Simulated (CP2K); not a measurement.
**GFN0-xTB run of SiH2O (SMILES O[SiH])**

Aim: the energy change on altering one bond length of SiH2O at GFN0-xTB, from 2 runs. 

Program for the calculation: CP2K 2026.2.

1 further run of the same task is left out (set aside as unsound or not needed).

### Step 1. The structure to begin with

SiH2O has 4 atoms, charge 0, and is taken as a singlet. SMILES: `O[SiH]`. Geometry: relaxed at GFN2-xTB.

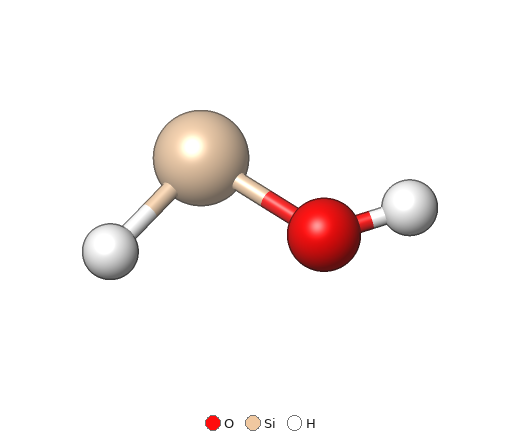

The structure, seen from a chosen angle (oxygen red, silicon light orange, hydrogen white).

### Step 2. Energy and forces at GFN0-xTB

The input, job.inp:

```
&GLOBAL
    PROJECT job
    RUN_TYPE ENERGY_FORCE
    PRINT_LEVEL MEDIUM
&END GLOBAL

&FORCE_EVAL
    METHOD QUICKSTEP
    &DFT
        &QS
            METHOD XTB
            EPS_DEFAULT 1.0E-10
            &XTB
                GFN_TYPE 0
                CHECK_ATOMIC_CHARGES F
            &END XTB
        &END QS
        &POISSON
            PERIODIC NONE
            POISSON_SOLVER ANALYTIC
        &END POISSON
        &SCF
            SCF_GUESS ATOMIC
            EPS_SCF 1.0E-06
            MAX_SCF 150
            ADDED_MOS 2
            &DIAGONALIZATION
                ALGORITHM STANDARD
            &END DIAGONALIZATION
            &MIXING
                METHOD DIRECT_P_MIXING
                ALPHA 0.4
            &END MIXING
            &SMEAR ON
                METHOD FERMI_DIRAC
                ELECTRONIC_TEMPERATURE [K] 300
            &END SMEAR
        &END SCF
        &PRINT
            &MOMENTS
                PERIODIC F
                REFERENCE COM
                MAX_MOMENT 1
            &END MOMENTS
            &MO ON
                ENERGIES T
                OCCUPATION_NUMBERS T
                NDIGITS 6
                &EACH
                    QS_SCF 0
                &END EACH
                ADD_LAST NUMERIC
            &END MO
            &HIRSHFELD OFF
            &END HIRSHFELD
        &END PRINT
    &END DFT
    &SUBSYS
        &CELL
            ABC 13.7 14.1 13.7
            PERIODIC NONE
        &END CELL
        &COORD
            O      7.081590     6.481465     7.160990
            Si     7.211810     8.096725     6.853090
            H      7.682320     6.003275     7.723310
            H      6.017680     8.081475     5.976690
        &END COORD
    &END SUBSYS
    &PRINT
        &FORCES ON
        &END FORCES
    &END PRINT
&END FORCE_EVAL
```

The run is started by

```console
$ OMP_NUM_THREADS=1 cp2k.psmp -i job.inp -o job.out
```

The log of the run:

```text
CP2K| version string:                                       CP2K version 2026.2
[...]
 GLOBAL| Method name                                                        CP2K
[...]
 GLOBAL| Run type                                                   ENERGY_FORCE
[...]
                             - Atoms:                                          4
[...]
                             - Spherical basis functions:                     17
[...]
 Number of electrons:                                                         12
[...]
  Fermi energy:                                                -0.33008892087948
[...]
 TB_DIPOLE| Moment [Debye]          1.89753483       0.99563824       1.14971739
 TB_DIPOLE| Derivative [a.u.]       0.00000000       0.00000000       0.00000000
[...]
 ENERGY| Total FORCE_EVAL ( QS ) energy [hartree]             -6.103941583461704
 FORCES| Atomic forces [hartree/bohr]
 FORCES|   Atom     x               y               z               |f|
 FORCES|      1 -4.75450276E-03  2.53443392E-02 -9.84212879E-03   2.76008755E-02
 FORCES|      2 -9.01125307E-03 -2.73205025E-02  1.88653634E-04   2.87688743E-02
 FORCES|      3  4.64238099E-03  2.09184557E-03  2.89919619E-03   5.85942469E-03
 FORCES|      4  9.12337485E-03 -1.15682365E-04  6.75427896E-03   1.13520763E-02
 FORCES| Sum     1.56125113E-17 -1.69406589E-17  2.16840434E-17
 FORCES| Total atomic force                                       3.16375437E-17
[...]
```

It took 0.89 s on 1 thread of Intel Xeon 6975P-C (Granite Rapids), shared host; peak memory 0.19 GiB.

### Step 3. The distorted shape

The input, qs.inp:

```
&GLOBAL
    PROJECT_NAME qs
    RUN_TYPE ENERGY_FORCE
    PRINT_LEVEL MEDIUM
&END GLOBAL

&FORCE_EVAL
    METHOD QUICKSTEP
    &DFT
        CHARGE 0
        MULTIPLICITY 1
        &QS
            METHOD XTB
            EPS_DEFAULT 1.0E-10
            &XTB
                GFN_TYPE 0
                CHECK_ATOMIC_CHARGES F
            &END XTB
        &END QS
        &POISSON
            PERIODIC NONE
            POISSON_SOLVER ANALYTIC
        &END POISSON
        &SCF
            SCF_GUESS ATOMIC
            EPS_SCF 1.0E-06
            MAX_SCF 150
            ADDED_MOS 2
            &DIAGONALIZATION
                ALGORITHM STANDARD
            &END DIAGONALIZATION
            &MIXING
                METHOD DIRECT_P_MIXING
                ALPHA 0.4
            &END MIXING
            &SMEAR ON
                METHOD FERMI_DIRAC
                ELECTRONIC_TEMPERATURE [K] 300
            &END SMEAR
        &END SCF
        &PRINT
            &MOMENTS
                PERIODIC F
                REFERENCE COM
                MAX_MOMENT 1
            &END MOMENTS
            &MO ON
                ENERGIES T
                OCCUPATION_NUMBERS T
                NDIGITS 6
                &EACH
                    QS_SCF 0
                &END EACH
                ADD_LAST NUMERIC
            &END MO
            &HIRSHFELD OFF
            &END HIRSHFELD
        &END PRINT
    &END DFT
    &SUBSYS
        &CELL
            ABC [angstrom] 13.6 14.4 13.8
            PERIODIC NONE
        &END CELL
        &COORD
            O      7.018568     6.469934     7.241781
            Si     7.174832     8.408256     6.872299
            H      7.619298     5.991744     7.804101
            H      5.980702     8.393006     5.995899
        &END COORD
    &END SUBSYS
    &PRINT
        &FORCES ON
        &END FORCES
    &END PRINT
&END FORCE_EVAL
```

The run is started by

```console
$ OMP_NUM_THREADS=1 cp2k.psmp -i qs.inp > qs.out 2>&1
```

The log of the run:

```text
CP2K| version string:                                       CP2K version 2026.2
[...]
 GLOBAL| Method name                                                        CP2K
[...]
 GLOBAL| Run type                                                   ENERGY_FORCE
[...]
                             - Atoms:                                          4
[...]
                             - Spherical basis functions:                     17
[...]
 Number of electrons:                                                         12
[...]
  Fermi energy:                                                -0.33556108759620
[...]
 TB_DIPOLE| Moment [Debye]          2.04215725       4.33941699       0.42022695
 TB_DIPOLE| Derivative [a.u.]       0.00000000       0.00000000       0.00000000
[...]
 ENERGY| Total FORCE_EVAL ( QS ) energy [hartree]             -6.080280111284140
 FORCES| Atomic forces [hartree/bohr]
 FORCES|   Atom     x               y               z               |f|
 FORCES|      1 -1.12477847E-02  2.14097476E-02 -1.36436882E-02   2.77676103E-02
 FORCES|      2 -7.75467026E-03 -1.87011650E-02 -1.04025458E-03   2.02719169E-02
 FORCES|      3  6.96670238E-03  2.98690867E-03  4.38797538E-03   8.75847552E-03
 FORCES|      4  1.20357526E-02 -5.69549123E-03  1.02959674E-02   1.68316638E-02
 FORCES| Sum     8.67361738E-18 -1.12757026E-17 -5.20417043E-17
 FORCES| Total atomic force                                       5.39510157E-17
[...]
```

It took 0.91 s on 1 thread of Intel Xeon 6975P-C (Granite Rapids), shared host; peak memory 0.19 GiB.

### Step 4. Summary of results

Level: GFN0-xTB.

```
                                                          quantity         value
                                         first shape: total energy   -6.10394 Eh
            first shape: dipole moment (from atomic charges alone)        2.43 D
                                          first shape: HOMO energy      -9.80 eV
                                          first shape: LUMO energy      -8.16 eV
                                        first shape: HOMO–LUMO gap       1.64 eV
                                    first shape: dispersion energy  -1.35 kJ/mol
                             first shape: largest force on an atom    1.479 eV/Å
                                     distorted shape: total energy   -6.08028 Eh
        distorted shape: dipole moment (from atomic charges alone)        4.81 D
                                      distorted shape: HOMO energy      -9.90 eV
                                      distorted shape: LUMO energy      -8.37 eV
                                    distorted shape: HOMO–LUMO gap       1.53 eV
                                distorted shape: dispersion energy  -1.34 kJ/mol
                         distorted shape: largest force on an atom    1.428 eV/Å
energy change with the O1–Si2 bond stretched from 1.649 to 1.979 Å      0.644 eV
```

With the O1–Si2 bond stretched from 1.649 to 1.979 Å the energy rises by 0.64 eV (62.1 kJ/mol). The first shape isn't relaxed at this level, so the change isn't measured from a minimum. The largest force (first shape) is 1.48 eV/Å: the shape isn't a stationary point for this species at this level. The dipole (first shape) comes from point charges on the atoms alone, without atomic dipoles, so it is partial. The dipole (distorted shape) comes from point charges on the atoms alone, without atomic dipoles, so it is partial.
